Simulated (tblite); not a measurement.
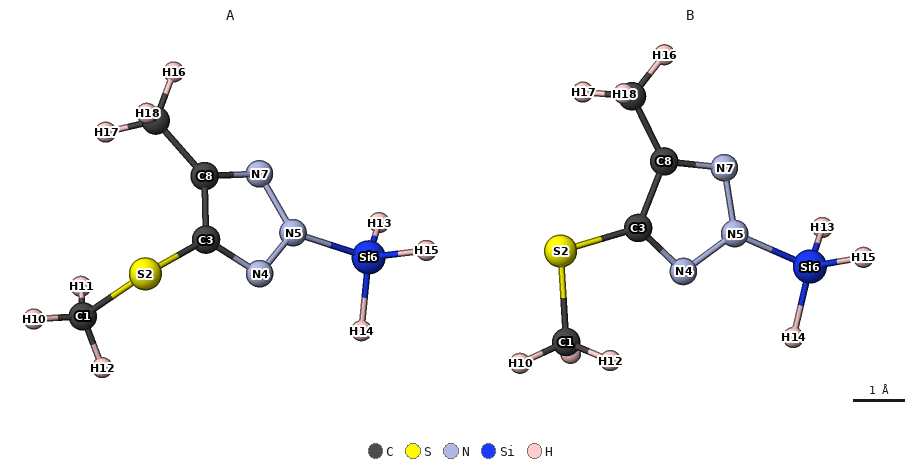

Two geometries of C4H9N3SSi, drawn at one scale. One is the start of a relaxation, the other its converged end. A ball-and-stick model, seen at a tilt.

Method: GFN2-xTB geometry optimisation, gas phase (tblite). 

**Which one is relaxed?**

Structure B is the relaxed one. The atom that moves furthest after the best rigid fit is an H atom (1.46 Å). Largest moves by element: H 1.46 Å, S 1.34 Å, N 0.84 Å, C 0.74 Å, Si 0.43 Å. Near-neighbour distances that change, for instance: C–S 1.792 → 1.736 Å, C–C 1.376 → 1.422 Å, C–H 1.125 → 1.085 Å, C–N 1.348 → 1.316 Å. Among the angles between lasting bonds that change: N–Si–H 113.7° → 105.5°, H–Si–H 107.2° → 114.6°, H–Si–H 106.9° → 112.9°. Among other motions, torsion angles change about C–S by about 85°, C–S by about 25°, N–Si by about 25°. The energy falls by 61.9 kJ/mol in 169 geometry steps.
